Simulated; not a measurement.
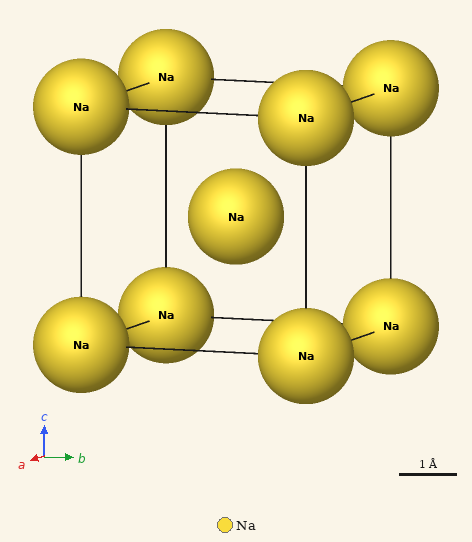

**Figure 1.** The input geometry (spheres-only view of the cell 2 times as large as that of the calculation, set on its symmetry axes, seen slightly off an axis). An atom can appear more than once, as a periodic image.

Single-point calculation, with input and output: Na

The run: single-point calculation of Na (Im-3m, 1 atom in the cell). Method and program: DFT, r2SCAN, plane waves, PAW, no spin polarisation.

**Input file**
```yaml
crystal:
  lattice:
    - [-2.1150003074, 2.1150003074, 2.1150003074]
    - [2.1150003074, -2.1150003074, 2.1150003074]
    - [2.1150003074, 2.1150003074, -2.1150003074]
  atoms:
    - { symbol: Na, position: [0.0, 0.0, 0.0] }
basis:
  ecutwfc: 500
  ecutrho_ratio: 4
  xc_grid: 4
kpoints:
  mp_grid: { grid: [12, 12, 12] }
hamiltonian:
  xc: r2scan
scf:
  occupations: { method: gaussian, width: 0.05 }
  algorithm: direct_min
output:
  forces: true
  stress: true
```

Hardware: 4 threads of Arm Neoverse V1, 24 GiB of memory available, shared host.

Run as:
```bash
dft run input.yaml --threads 4 --pin off --max-ram 9216MiB --backend cpu --events-out ev --progress --plain --runs-dir out
```

**Output**
```
Engine: dft, aarch64-unknown-linux-gnu
Pseudopotentials: kind: paw
Pseudopotential: Na, paw, valence charge 9, recommended cutoff 500 eV (meta_gga), Na.paw
Functional definition: r2SCAN
  parameter k0 = 0.174
  parameter k1 = 0.065
  parameter a1 = 4.9479
  exchange = r2scan_x(k0 = k0, k1 = k1, a1 = a1)
  correlation = r2scan_c
Crystal: 1 atoms, lattice volume = 37.844 Å³
Basis set: ecut = 500 eV, 959 PW (Γ), exchange–correlation on 108×108×108 points (64 copies of the dense FFT grid, shifted against one another)
Bands: 9, of which v1, the nominal top of the filled ones, is band 5 counted from 1 (4 counted from 0)
Symmetry: 48 space group operations
Space group: Im-3m (ITA 229), of the structure as read, at distance tolerance 3.4e-5 Å
k-points: 72 of 1728
Non-local potential: Na, projectors of the file, l = 0: 3, l = 1: 2, l = 2: 1
PAW form: soft (Blöchl's): semilocal exchange-correlation on the pseudo side does not see the compensation charge
PAW frozen core: Na, regenerated for the run's functional (the file was generated under x = pbe(κ = 0.804, μ = 0.2195149727645171), c = pbe(β = 0.06672455060314922))
PAW one-centre angular grid: Na, 302 points (default); XC on 339 of its mesh's 2595 points in the sphere
Initial density: superposition of atomic densities (neutral atoms: chi_scale 0, normalization atom), corrected by the library's trained network
Initial wavefunctions: pseudopotential atomic-orbital guess
Functional: x = r2scan, c = r2scan; τ floored in thin density (d = 2e-4 eV/Å³)
SCF iter   1: F=—  HF=-1488.616421 eV  |F-HF|=—  |Δ(HF+E_count)|=         —  Δρ=7.13e-3  dr2=8.56e-3  dr2_τ=1.11e-4  ethr=1.77e-3  ⟨swp⟩=9.6  Hψ=3444  notcnv=0
preconditioner: auto → none  [insulator: Δε(μ)=0.114 eV  Ē_g=8.455 eV  σ=0.050 eV  W_gap=0.73  n_scr=12 (ndim 8)  ℏωp=6.0 eV  f_vac=0.000  D(μ)=1.00/eV (n_scr^D=12)  ε∞_Penn≈1.5]
SCF iter   2: F=—  HF=-1488.613152 eV  |F-HF|=—  |Δ(HF+E_count)|=   3.27e-3  Δρ=3.31e-3  dr2=1.54e-3  dr2_τ=4.77e-5  ethr=9.51e-5  ⟨swp⟩=3.5  Hψ=1752  notcnv=0  defer=9
iter 3 solved again at ethr=4.04e-7 eV; its pass at ethr=1.71e-5 eV (dr2=3.63e-5 eV) is discarded
SCF iter   3: F=—  HF=-1488.611862 eV  |F-HF|=—  |Δ(HF+E_count)|=   1.29e-3  Δρ=4.02e-4  dr2=3.39e-5  dr2_τ=4.55e-7  ethr=4.04e-7  ⟨swp⟩=2.0  Hψ=2182  notcnv=0
SCF iter   4: F=—  HF=-1488.611842 eV  |F-HF|=—  |Δ(HF+E_count)|=   1.99e-5  Δρ=2.87e-5  dr2=1.61e-7  dr2_τ=2.72e-9  ethr=3.77e-7  ⟨swp⟩=2.0  Hψ=973  notcnv=0
SCF iter   5: F=-1488.611842 eV  HF=-1488.611842 eV  |F-HF|=4.99e-9  |Δ(HF+E_count)|=   3.80e-8  Δρ=4.99e-6  dr2=3.45e-9  dr2_τ=1.85e-10  ethr=1.79e-9  ⟨swp⟩=3.0  Hψ=1209  notcnv=0
SCF 1 converged in 5 iterations: F = -1488.611842 eV  dr2 = 3.45e-9
  Residual-converged pass: ⟨swp⟩=3.0  Hψ=1266  notcnv=0  max |occ|·‖R‖ = 5.8e-6 eV (tolerance 6.7e-6 eV)  dr2=3.40e-9  dr2_τ=1.92e-10  dr2_onsite=3.27e-9  max |Δocc| = 1.2e-11
  greatest PAW one-centre occupation: 1.000 electrons in one spin orbital (limit 2), on the Na atom at site 0 (counted from 0), in its partial waves of l = 0
```

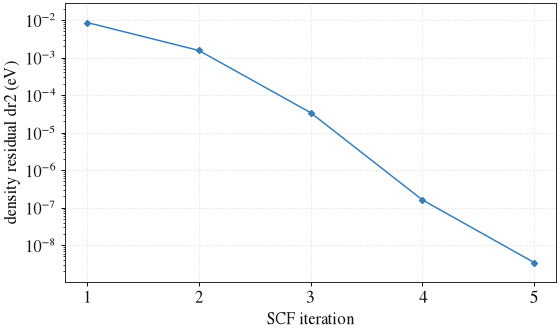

**Figure 2.** Convergence of the self-consistent field: density residual dr2 against the SCF iteration. The residual falls at every step.

```
SCF converged after 5 iterations
Stability not checked: this state was not tested for a lower state beside it, because a direct minimisation reached the state, and no test of it is asked (direct_minimisation; see scf.lower_state_search)
Free energy (F): -1488.611842 eV
Harris-Foulkes:  -1488.611842 eV  (|F-HF|=4.99e-9)
Internal energy: -1488.610592 eV  (E = F + TS)
E sigma→0 (E₀):  -1488.611217 eV
Entropy (-TS):   -0.001250 eV (-1.250 meV/atom)
Fermi energy:    1.621800 eV
--- Per-component energies (eV) ---
  E_band       = -253.001789
  E_kinetic    = 120.101083
  E_local      = -1451.601751  (includes V_loc(G=0)·N_el)
  E_nonlocal   = 115.893683
  E_hartree    = 532.229579
  E_xc         = -35.717210
  E_vxc        = -53.756529  (∫ρ·V_xc dr)
  E_paw        = -267.752502  (= ΣΔE_a)
  E_vpaw       = -52.946424  (= ΣTr[D̂ρ^β])
  E_aug_tail   = -0.000001  (compensation charges beyond the density's cutoff)
  E_vtau       = 4.846571  (kinetic-family band-sum trace: ∫τ·v_τ [+ j·A + Jᵃ·Aᵃ] dr)
  E_ewald      = -501.737207
  E_core_change = -0.026267  (= ΣΔE_core)
  E_smearing   = -0.001250  (= −TS)
  E_closure    = -0.000000  (closes the sum)
  Σ components = -1488.611842   (vs F -1488.611842, Δ=0.00e0)
--- Forces (eV/Å), atoms counted from 1 ---
  atom   1  Na     0.00000000    -0.00000000    -0.00000000
  max |Σ_I F_I| component: 4.00e-29 eV/Å
--- Stress (GPa, compression-positive) ---
       -0.029779      -0.000000       0.000000
        0.000000      -0.029779      -0.000000
       -0.000000       0.000000      -0.029779
  P = ⅓ Tr σ = -0.0298 GPa (-0.298 kbar)
--- Band table (eV; the first three rows and the last of 72) ---
  k-point 0: bands = ["-53.8595", "-24.2535", "-24.2535", "-24.2535", "-1.7813", "14.1560", "14.1560", "14.1560", "15.2903"]
  k-point 1: bands = ["-53.8594", "-24.2558", "-24.2543", "-24.2535", "-1.6523", "12.5825", "13.3752", "13.7388", "14.3532"]
  k-point 2: bands = ["-53.8590", "-24.2621", "-24.2563", "-24.2535", "-1.2670", "10.2707", "12.3335", "13.0298", "13.3678"]
  k-point 71: bands = ["-53.8563", "-24.2780", "-24.2780", "-24.2780", "6.4032", "6.4032", "6.9059", "6.9059", "6.9059"]
```

**Results in brief**

- outcome: converged
- space group (tolerance 0.01 Å): Im-3m (229)
- electrons treated: 9
- free energy: −1488.6118 eV
- Fermi energy: 1.622 eV
- pressure: −0.03 GPa
- largest force (length of the vector): under 0.001 eV/Å
- wall time: 2 s (CPU time 7.1 s)
- peak memory: 0.37 GiB

Settings chosen away from the usual ones: basis.xc_grid = 4, scf.algorithm = "direct_min".
